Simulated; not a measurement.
# ScCu: single-point calculation

- system: ScCu (Pm-3m, 2 atoms in the cell)
- method: DFT PBE, scalar-relativistic, plane waves, PAW, no spin polarisation

It belongs to a series of runs on one base structure; here: states of the whole zone by energy, transport at constant relaxation time. Figures and captions count atoms from 1; the log counts them from 0 in places.

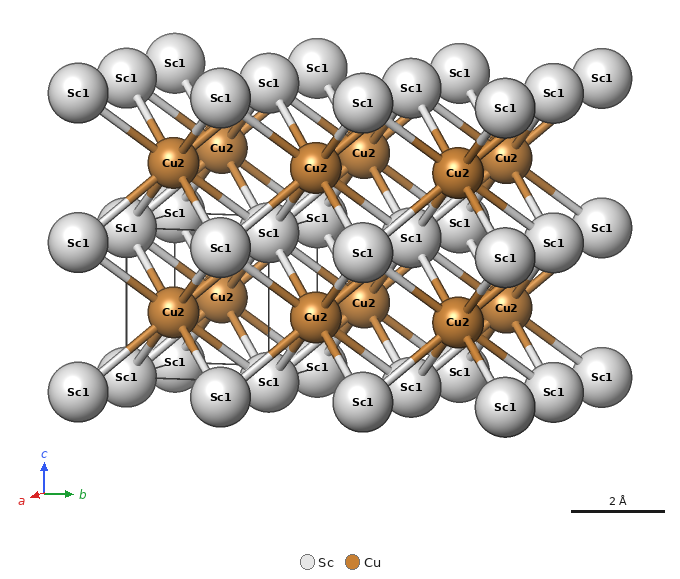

The structure as given in the input (ball-and-stick view of the cell of the calculation, repeated 2 × 3 × 2, seen slightly off an axis; atoms are numbered from 1 in the order of the input). Near neighbours in the crystal (not all of them lie inside the picture): Sc has 8 Cu at 2.82 Å; Cu has 8 Sc at 2.82 Å.

**Input file**
```yaml
crystal:
  lattice:
    - [3.2559999618, 0.0, 0.0]
    - [0.0, 3.2559999618, 0.0]
    - [0.0, 0.0, 3.2559999618]
  atoms:
    - { symbol: Sc, position: [0.0, 0.0, 0.0] }
    - { symbol: Cu, position: [0.5, 0.5, 0.5] }
basis:
  ecutwfc: 420
  ecutrho_ratio: 4
kpoints:
  mp_grid: { grid: [10, 10, 10] }
hamiltonian:
  xc: pbe
scf:
  occupations: { method: gaussian, width: 0.05 }
output:
  forces: true
  stress: true
  eigenvalues: true
  states_by_energy: { minimum_broadening: 0.025 }
```

Hardware: 4 threads of Intel Xeon @ 2.70GHz, 189 GiB of memory available, shared host.

Launch command:
```bash
dft run input.yaml --threads 4 --pin off --max-ram 9216MiB --backend cpu --events-out ev --progress --plain --runs-dir out
```

**Log**
```
Engine: dft, x86_64-unknown-linux-gnu
Pseudopotentials: kind: paw
Pseudopotential: Sc, paw, valence charge 11, recommended cutoff 420 eV (normal), Sc.paw
Pseudopotential: Cu, paw, valence charge 19, recommended cutoff 420 eV (normal), Cu.paw
Functional definition: PBE
  parameter kappa = 0.804
  parameter beta = 0.06672455060314922
  exchange = pbe_x(kappa = kappa, mu = beta*pi^2/3)
  correlation = pbe_c(beta = beta)
Crystal: 2 atoms, lattice volume = 34.519 Å³
Basis set: ecut = 420 eV, 691 PW (Γ), exchange–correlation on 48×48×48 points (8 copies of the dense FFT grid, shifted against one another)
Bands: 19, of which v1, the nominal top of the filled ones, is band 15 counted from 1 (14 counted from 0)
Symmetry: 48 space group operations
Space group: Pm-3m (ITA 221), of the structure as read, at distance tolerance 3.3e-5 Å
k-points: 56 of 1000
Non-local potential: Sc, projectors of the file, l = 0: 3, l = 1: 2, l = 2: 3, l = 3: 1
Non-local potential: Cu, projectors of the file, l = 0: 3, l = 1: 2, l = 2: 3, l = 3: 1
PAW form: soft (Blöchl's): semilocal exchange-correlation on the pseudo side does not see the compensation charge
PAW one-centre angular grid: Sc, 590 points (default); XC on 64 Gauss nodes
PAW one-centre angular grid: Cu, 590 points (default); XC on 64 Gauss nodes
Initial density: superposition of atomic densities (neutral atoms: chi_scale 0, normalization atom), corrected by the library's trained network
Initial wavefunctions: pseudopotential atomic-orbital guess
Functional: x = pbe(κ = 0.804, μ = 0.2195149727645171), c = pbe(β = 0.06672455060314922)
SCF iter   1: F=—  HF=-8761.550025 eV  |F-HF|=—  |Δ(HF+E_count)|=         —  Δρ=2.00e-3  dr2=1.62e-3  ethr=1.77e-3  ⟨swp⟩=3.2  Hψ=4061  notcnv=0
preconditioner: auto → none  [insulator: Δε(μ)=0.070 eV  Ē_g=4.803 eV  σ=0.050 eV  W_gap=0.61  n_scr=6 (ndim 8)  ℏωp=23.6 eV  f_vac=0.000  D(μ)=1.05/eV (n_scr^D=6)  ε∞_Penn≈25.2]
SCF iter   2: F=—  HF=-8761.549746 eV  |F-HF|=—  |Δ(HF+E_count)|=   2.79e-4  Δρ=9.37e-4  dr2=2.16e-4  ethr=5.38e-6  ⟨swp⟩=2.0  Hψ=2231  notcnv=0  defer=7
SCF iter   3: F=—  HF=-8761.549743 eV  |F-HF|=—  |Δ(HF+E_count)|=   3.35e-6  Δρ=3.55e-4  dr2=2.87e-5  ethr=7.20e-7  ⟨swp⟩=2.0  Hψ=1356  notcnv=0  defer=7
SCF iter   4: F=—  HF=-8761.549739 eV  |F-HF|=—  |Δ(HF+E_count)|=   4.03e-6  Δρ=6.75e-5  dr2=9.23e-7  ethr=9.57e-8  ⟨swp⟩=2.2  Hψ=1472  notcnv=0  defer=7
iter 5 did not close the SCF: its close was put off for the readings that it lacked (scf_convergence_deferred on its scf_iter line)
SCF iter   5: F=-8761.549739 eV  HF=-8761.549739 eV  |F-HF|=8.93e-10  |Δ(HF+E_count)|=   5.84e-7  Δρ=5.26e-6  dr2=7.42e-9  ethr=3.08e-9  ⟨swp⟩=2.2  Hψ=1356  notcnv=0  defer=7
SCF iter   6: F=-8761.549739 eV  HF=-8761.549739 eV  |F-HF|=7.09e-11  |Δ(HF+E_count)|=   3.47e-9  Δρ=8.74e-7  dr2=1.14e-10  ethr=2.47e-11  ⟨swp⟩=2.6  Hψ=3384  notcnv=0
SCF 1 converged in 6 iterations: F = -8761.549739 eV  dr2 = 1.14e-10
  greatest PAW one-centre occupation: 1.000 electrons in one spin orbital (limit 2), on the Cu atom at site 1 (counted from 0), in its partial waves of l = 0
NSCF: frozen V_eff on 8 k-points
SCF converged after 6 iterations
Free energy (F): -8761.549739 eV
Harris-Foulkes:  -8761.549739 eV  (|F-HF|=7.09e-11)
Internal energy: -8761.548508 eV  (E = F + TS)
E sigma→0 (E₀):  -8761.549124 eV
Entropy (-TS):   -0.001231 eV (-0.616 meV/atom)
Fermi energy:    12.626950 eV
--- Per-component energies (eV) ---
  E_band       = -579.468084
  E_kinetic    = 560.778247
  E_local      = -5629.488810  (includes V_loc(G=0)·N_el)
  E_nonlocal   = 467.116458
  E_hartree    = 2414.205443
  E_xc         = -194.469400
  E_vxc        = -245.457288  (∫ρ·V_xc dr)
  E_paw        = -2614.407528  (= ΣΔE_a)
  E_vpaw       = -560.826994  (= ΣTr[D̂ρ^β])
  E_aug_tail   = 0.000244  (compensation charges beyond the density's cutoff)
  E_ewald      = -3765.283162
  E_smearing   = -0.001231  (= −TS)
  E_closure    = -0.000000  (closes the sum)
  Σ components = -8761.549739   (vs F -8761.549739, Δ=0.00e0)
--- Forces (eV/Å), atoms counted from 1 ---
  atom   1  Sc    -0.00000000     0.00000000     0.00000000
  atom   2  Cu     0.00000000    -0.00000000     0.00000000
  max |Σ_I F_I| component: 9.01e-29 eV/Å
--- Stress (GPa, compression-positive) ---
        0.315323       0.000000       0.000000
        0.000000       0.315323       0.000000
        0.000000      -0.000000       0.315323
  P = ⅓ Tr σ = 0.3153 GPa (3.153 kbar)
--- Band table (eV; the first three rows and the last of 56) ---
  k-point 0: bands = ["-100.3239", "-57.6794", "-57.6794", "-57.6794", "-37.0606", "-15.5748", "-15.5748", "-15.5748", "5.5476", "8.8430", "8.8430", "9.6993", "9.6993", "9.6993", "13.1800", "13.1800", "15.8016", "15.8016", "15.8016"]
  k-point 1: bands = ["-100.3239", "-57.6797", "-57.6794", "-57.6794", "-37.0586", "-15.5974", "-15.5730", "-15.5730", "5.7100", "8.8791", "8.8868", "9.6880", "9.6880", "9.7086", "13.1610", "13.1670", "15.5380", "15.5380", "15.7930"]
  k-point 2: bands = ["-100.3239", "-57.6803", "-57.6794", "-57.6794", "-37.0532", "-15.6560", "-15.5682", "-15.5682", "6.1834", "8.9766", "9.0004", "9.6591", "9.6591", "9.7333", "12.9897", "13.1083", "15.0014", "15.0014", "15.7702"]
  k-point 55: bands = ["-100.3236", "-57.6814", "-57.6814", "-57.6814", "-36.9985", "-15.7453", "-15.7453", "-15.7453", "9.2286", "9.2286", "9.2286", "10.0504", "10.0504", "11.2008", "11.2008", "11.2008", "15.7247", "16.5268", "16.5268"]
```

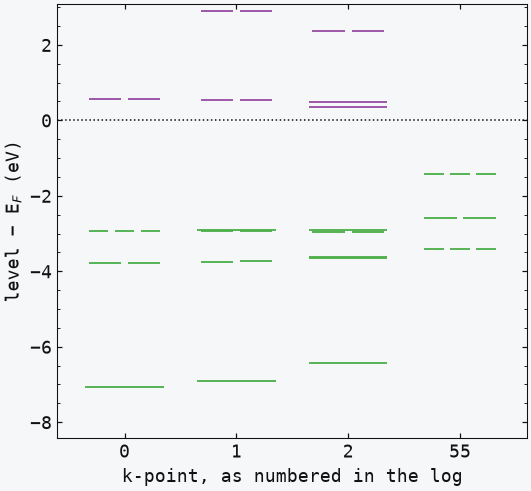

Kohn–Sham levels near the Fermi level (dotted) at the few k-points that the log prints; levels within 0.02 eV of each other stand side by side. The system is metallic on the full mesh.

**Results in brief**

| quantity | value |
| --- | --- |
| outcome | converged |
| space group (tolerance 0.01 Å) | Pm-3m (221) |
| electrons treated | 30 |
| free energy | −8761.5497 eV |
| Fermi energy | 12.627 eV |
| gap on the k-point mesh | none (metallic) |
| pressure | 0.32 GPa |
| largest force (length of the vector) | under 0.001 eV/Å |
| wall time | 16 s (CPU time 61 s) |
| peak memory | 0.79 GiB |
